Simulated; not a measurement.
# Single-point calculation, with input and output: RbCl

System: RbCl (2 atoms in the cell).
Method: DFT, PBE, plane waves, PAW, no spin polarisation.

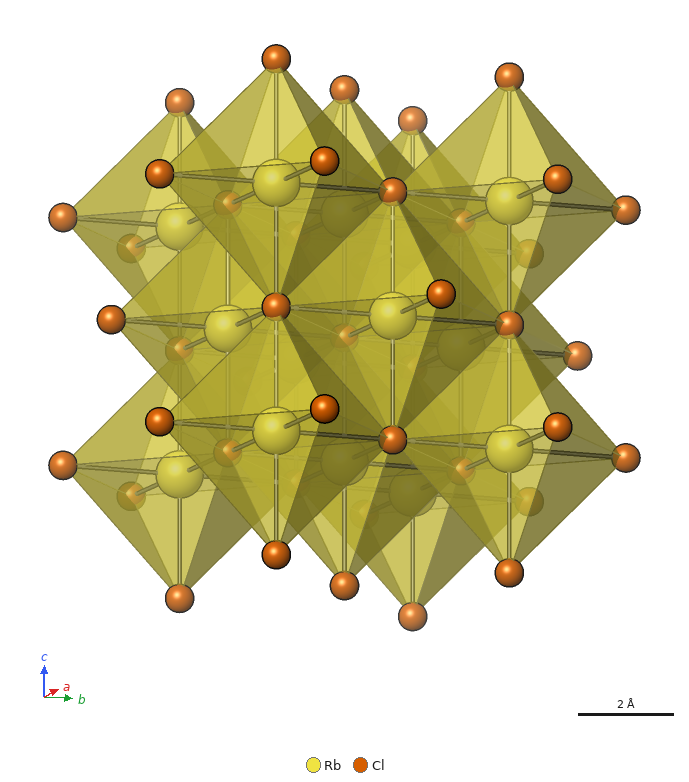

Fig. 1: The structure (polyhedral view of the cell 4 times as large as that of the calculation, set on its symmetry axes, seen at an oblique angle; polyhedra are completed across the faces of the cell). An atom can appear more than once, as a periodic image.

**Summary**

```json
{"quantity": "outcome", "value": "converged"}
{"quantity": "space group (tolerance 0.01 Å)", "value": "Fm-3m (225)"}
{"quantity": "electrons treated", "value": "16"}
{"quantity": "free energy", "value": "−4354.0148 eV"}
{"quantity": "Fermi energy", "value": "10.342 eV"}
{"quantity": "pressure", "value": "55.22 GPa"}
{"quantity": "largest force (length of the vector)", "value": "under 0.001 eV/Å"}
{"quantity": "hardware", "value": "1 thread of Arm Neoverse V1, 112 GiB of memory available, shared host"}
{"quantity": "wall time", "value": "5 s"}
{"quantity": "peak memory", "value": "0.32 GiB"}
```

Settings chosen away from the usual ones: kpoints.mp_grid.grid = [10, 10, 10], hamiltonian.pseudopotentials = {"kind": "paw", "source": "dft"}. These settings are looser than, or depart from, a standard set-up, so the numbers are not reference values for this system.

**Input**
```yaml
crystal:
  lattice:
    - [0.0, 2.6580738663, 2.6580738663]
    - [2.6580738663, 0.0, 2.6580738663]
    - [2.6580738663, 2.6580738663, 0.0]
  atoms:
    - { symbol: Rb, position: [0.0, 0.0, 0.0] }
    - { symbol: Cl, position: [0.5, 0.5, 0.5] }
kpoints:
  mp_grid: { grid: [10, 10, 10] }
scf:
  occupations: { method: fermi_dirac, width: 0.1 }
hamiltonian:
  xc: pbe
  pseudopotentials: { kind: paw, source: dft }
output:
  forces: true
  stress: true
  eigenvalues: true
  populations: true
```

Command:
```bash
dft run input.yaml --threads 1 --pin off --max-ram 2048MiB --backend cpu --events-out ev --progress --plain --runs-dir out
```

**Output**
```
Engine: dft, aarch64-unknown-linux-gnu
Pseudopotentials: kind: paw
Pseudopotential: Rb, paw, valence charge 9, recommended cutoff 390 eV (normal), Rb.paw
Pseudopotential: Cl, paw, valence charge 7, recommended cutoff 660 eV (normal), Cl.paw
Functional definition: PBE
  parameter kappa = 0.804
  parameter beta = 0.06672455060314922
  exchange = pbe_x(kappa = kappa, mu = beta*pi^2/3)
  correlation = pbe_c(beta = beta)
Crystal: 2 atoms, lattice volume = 37.560 Å³
Basis set: ecut = 660 eV, 1459 PW (Γ), exchange–correlation on 64×64×64 points (8 copies of the dense FFT grid, shifted against one another)
Bands: 12, of which v1, the nominal top of the filled ones, is band 8 counted from 1 (7 counted from 0)
Symmetry: 48 space group operations
Space group: Fm-3m (ITA 225), of the structure as read, at distance tolerance 3.3e-5 Å
k-points: 47 of 1000
Non-local potential: Rb, projectors of the file, l = 0: 3, l = 1: 3, l = 2: 2, l = 3: 2
Non-local potential: Cl, projectors of the file, l = 0: 2, l = 1: 2, l = 2: 2, l = 3: 1
PAW form: soft (Blöchl's): semilocal exchange-correlation on the pseudo side does not see the compensation charge
PAW one-centre angular grid: Rb, 194 points (default); XC on 64 Gauss nodes
PAW one-centre angular grid: Cl, 194 points (default); XC on 64 Gauss nodes
Initial density: superposition of atomic densities (chi_scale 0.1, normalization cell, long waves kept (reshape's long-wave potential 0.00 eV rms))
Initial wavefunctions: pseudopotential atomic-orbital guess
Functional: x = pbe(κ = 0.804, μ = 0.2195149727645171), c = pbe(β = 0.06672455060314922)
SCF iter   1: F=—  HF=-4354.600274 eV  |F-HF|=—  |Δ(HF+E_count)|=         —  Δρ=5.46e-2  dr2=1.40e0  ethr=3.10e-3  ⟨swp⟩=8.4  Hψ=4735  notcnv=0
preconditioner: auto → none  [insulator: Δε(μ)=3.326 eV  Ē_g=15.295 eV  σ=0.100 eV  W_gap=1.00  n_scr=14 (ndim 8)  ℏωp=22.7 eV  f_vac=0.001  D(μ)=0.00/eV (n_scr^D=0)  ε∞_Penn≈3.2]
SCF iter   2: F=—  HF=-4354.021151 eV  |F-HF|=—  |Δ(HF+E_count)|=   5.79e-1  Δρ=2.01e-2  dr2=6.90e-2  ethr=3.10e-3  ⟨swp⟩=3.7  Hψ=1746  notcnv=0
SCF iter   3: F=—  HF=-4354.011703 eV  |F-HF|=—  |Δ(HF+E_count)|=   9.45e-3  Δρ=8.76e-3  dr2=9.93e-3  ethr=4.31e-4  ⟨swp⟩=2.1  Hψ=1179  notcnv=0
SCF iter   4: F=—  HF=-4354.014480 eV  |F-HF|=—  |Δ(HF+E_count)|=   2.78e-3  Δρ=1.81e-3  dr2=5.45e-4  ethr=6.21e-5  ⟨swp⟩=2.3  Hψ=1050  notcnv=0
SCF iter   5: F=—  HF=-4354.014780 eV  |F-HF|=—  |Δ(HF+E_count)|=   2.99e-4  Δρ=1.19e-4  dr2=1.99e-6  ethr=3.41e-6  ⟨swp⟩=2.0  Hψ=904  notcnv=0
SCF iter   6: F=—  HF=-4354.014771 eV  |F-HF|=—  |Δ(HF+E_count)|=   8.53e-6  Δρ=2.26e-5  dr2=9.19e-8  ethr=6.25e-10  ⟨swp⟩=11.3  Hψ=4964  notcnv=0
SCF iter   7: F=-4354.014771 eV  HF=-4354.014771 eV  |F-HF|=3.32e-9  |Δ(HF+E_count)|=   1.37e-8  Δρ=6.29e-6  dr2=6.90e-9  ethr=5.74e-10  ⟨swp⟩=4.0  Hψ=2554  notcnv=0
SCF 1 converged in 7 iterations: F = -4354.014771 eV  dr2 = 6.90e-9
  greatest PAW one-centre occupation: 0.970 electrons in one spin orbital (limit 2), on the Rb atom at site 0 (counted from 0), in its partial waves of l = 0
```

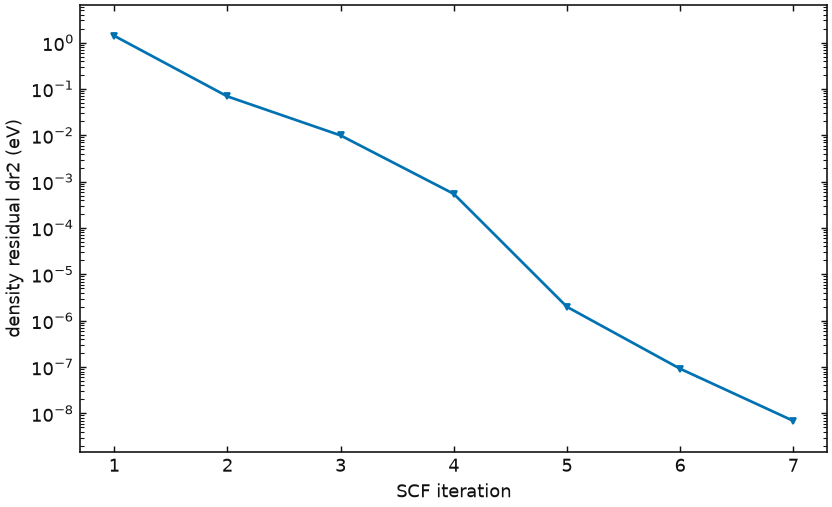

Fig. 2: Convergence of the self-consistent field: density residual dr2 against the SCF iteration. The residual falls at every step.

```
SCF converged after 7 iterations
Free energy (F): -4354.014771 eV
Harris-Foulkes:  -4354.014771 eV  (|F-HF|=3.32e-9)
Internal energy: -4354.014771 eV  (E = F + TS)
E sigma→0 (E₀):  -4354.014771 eV
Fermi energy:    10.342390 eV
--- Per-component energies (eV) ---
  E_band       = -0.955568
  E_kinetic    = 339.583603
  E_local      = -195.753702  (includes V_loc(G=0)·N_el)
  E_nonlocal   = -108.437459
  E_hartree    = 133.481929
  E_xc         = -225.846123
  E_vxc        = -247.702767  (∫ρ·V_xc dr)
  E_paw        = -3303.860215  (= ΣΔE_a)
  E_vpaw       = -55.608942  (= ΣTr[D̂ρ^β])
  E_aug_tail   = 0.000014  (compensation charges beyond the density's cutoff)
  E_ewald      = -993.182817
  E_smearing   = -0.000000  (= −TS)
  E_closure    = -0.000000  (closes the sum)
  Σ components = -4354.014771   (vs F -4354.014771, Δ=0.00e0)
--- Forces (eV/Å), atoms counted from 1 ---
  atom   1  Rb    -0.00000000     0.00000000     0.00000000
  atom   2  Cl     0.00000000    -0.00000000    -0.00000000
  max |Σ_I F_I| component: 3.29e-30 eV/Å
--- Stress (GPa, compression-positive) ---
       55.223359       0.000000      -0.000000
       -0.000000      55.223359      -0.000000
        0.000000      -0.000000      55.223359
  P = ⅓ Tr σ = 55.2234 GPa (552.234 kbar)
--- Band table (eV; the first three rows and the last of 47) ---
  k-point 0: bands = ["-15.8499", "-5.1929", "0.3578", "0.3578", "0.3578", "7.6764", "7.6764", "7.6764", "14.9614", "14.9614", "14.9614", "15.5924"]
  k-point 1: bands = ["-15.8178", "-5.3142", "0.3599", "0.3599", "0.4460", "7.3964", "7.4850", "7.4850", "14.9243", "15.1932", "15.1932", "16.0339"]
  k-point 2: bands = ["-15.7317", "-5.6199", "0.3670", "0.3670", "0.6678", "6.7430", "7.0326", "7.0326", "15.0006", "15.8736", "15.8736", "17.1208"]
  k-point 46: bands = ["-15.4046", "-5.7561", "-1.2884", "-0.9267", "0.6530", "6.2875", "8.0996", "8.2264", "14.2479", "16.4972", "19.3526", "20.0894"]
--- Löwdin populations: 2 sites ---
  site symbol       q [e]
     0     Rb      8.2007
     1     Cl      7.6920
  spilling = 0.006712 (of n_electrons = 16.000000)
```

**File populations.tsv**
```
# site	symbol	l	j	q
# orbitals = lowdin
# n_electrons = 16.000000
# spilling = 0.006712
0	Rb	0_4S	-	1.901259
0	Rb	0_5S	-	0.344191
0	Rb	1_4P	-	5.955206
1	Cl	0_3S	-	1.869911
1	Cl	1_3P	-	5.822048
```
